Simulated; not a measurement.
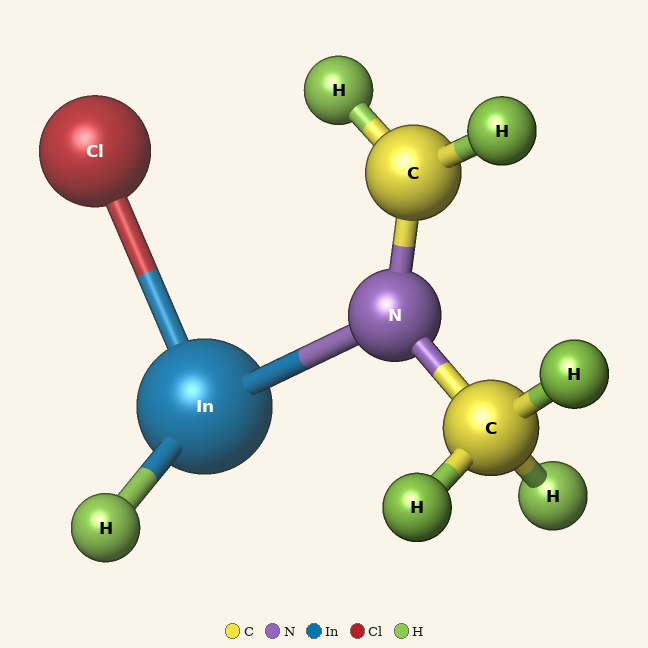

Ball-and-stick drawing of a structure.

Charge 0, doublet. Computed geometry: PBE0-D4/def2-TZVP optimisation.

What does the picture show?

The molecule is C₂H₆ClInN. Its SMILES string is `[CH2][N](C)[InH][Cl]`. The point group is C1. It is an open-shell species. Coordination: 1 C trigonal planar; 1 N trigonal planar; 1 C tetrahedral; 1 In trigonal pyramidal.

More results for the same structure follow; atom numbers are the same in all pictures, views and colours differ.

## Shape

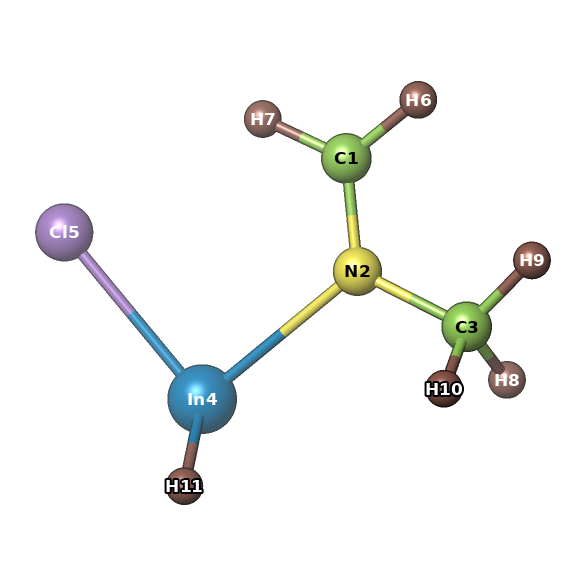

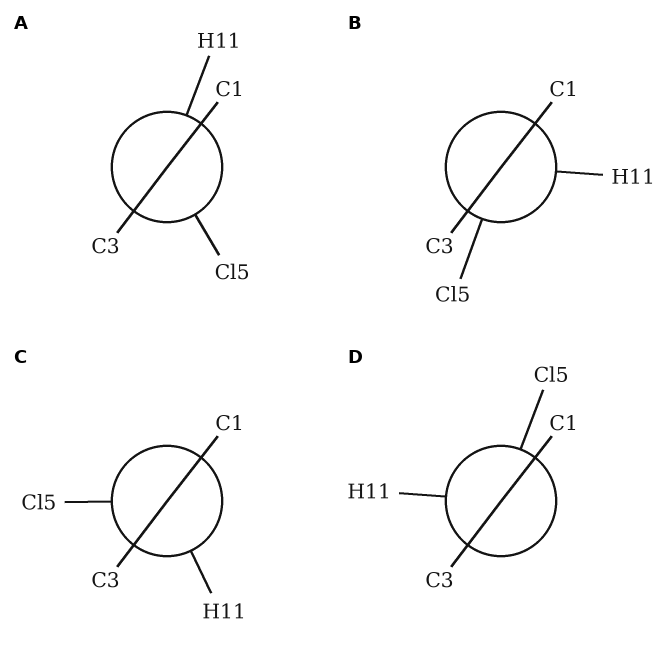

Distant atoms are faded towards the background colour. Bonds that would overlap in a projection are set slightly apart.

Which Newman projection shows the view along N2–In4, with N2 in front?

D. The torsion angle C3–N2–In4–Cl5 is 172°, antiperiplanar (anti).

## Dipole moment

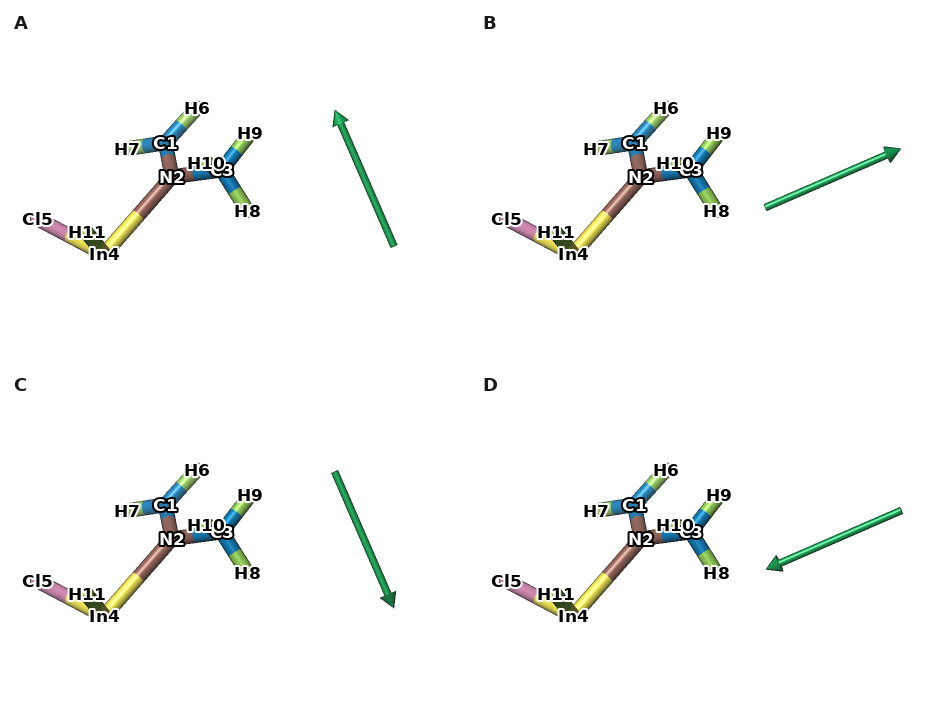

The same molecule four times, each with an arrow. Level of theory: UKS B3LYP-D4/def2-TZVPP, core potentials on In.

Which arrow points along the dipole moment, from the negative to the positive end?

B. The dipole moment is 5.94 D; it points from the side of Cl5 to the side of H9 (the outermost atoms at the two ends).

## Charges

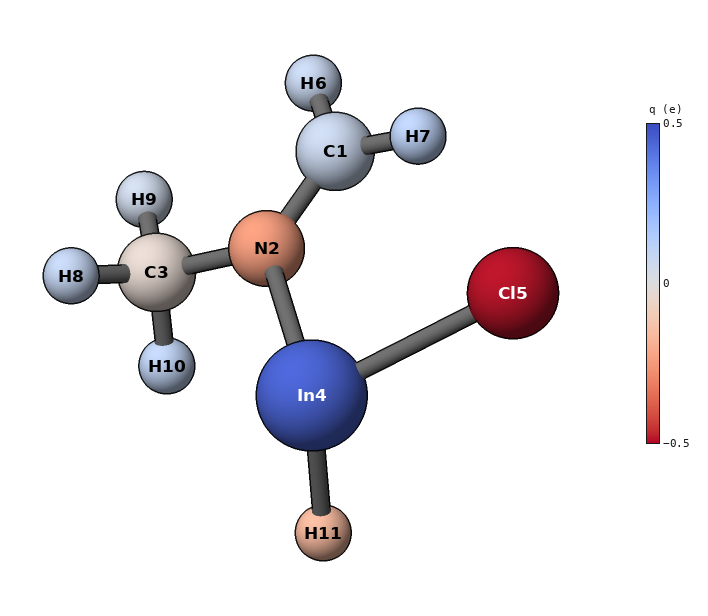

Atoms are coloured by their Mulliken charges. Level of theory: UKS r2SCAN-D4/def2-TZVPP, core potentials on In.

Which atom carries the highest charge (most positive or least negative)?

In4 (0.44 e).

And the lowest?

Cl5 (−0.48 e).

Give the Mulliken charges atom by atom.

| atom | value (e) |
| --- | --- |
| C1 | 0.07 |
| N2 | −0.24 |
| C3 | −0.03 |
| In4 | 0.44 |
| Cl5 | −0.48 |
| H6 | 0.07 |
| H7 | 0.11 |
| H8 | 0.09 |
| H9 | 0.05 |
| H10 | 0.09 |
| H11 | −0.16 |

## Electronic properties

Level of theory: UKS HSE06 (plane-wave form)-D4/def2-TZVPP, core potentials on In.

Give the dispersion correction at this level.

−20.4 kJ/mol.

Estimate the ⟨S²⟩ of the determinant.

0.754.

What is the HOMO energy (Kohn–Sham orbital)?

−4.85 eV.

Mulliken values depend strongly on the basis set and can even reverse the polarity of a bond.

Cost: 4 timed runs behind this (inputs of 11 atoms) took 15 s to 3.3 min of wall time each, on 2 threads of AMD EPYC 7R13, plus one NVIDIA H100 GPU for one of the runs. Among them: r2SCAN-D4/def2-TZVPP single point, 18 s on 2 threads; B3LYP-D4/def2-TZVPP single point, 18 s on 2 threads; PBE0-D4/def2-TZVP relaxation, 3.3 min on one NVIDIA H100 GPU, with 2 threads. Launch command of the longest: `dft run in.yaml --threads 2 --pin off --events-out ev --progress --plain --max-ram 32768MiB --backend cuda --devices 0, --max-vram 18GiB`. Each time covers all that its run computed. The hosts and some GPUs were shared, and the program was a development build.
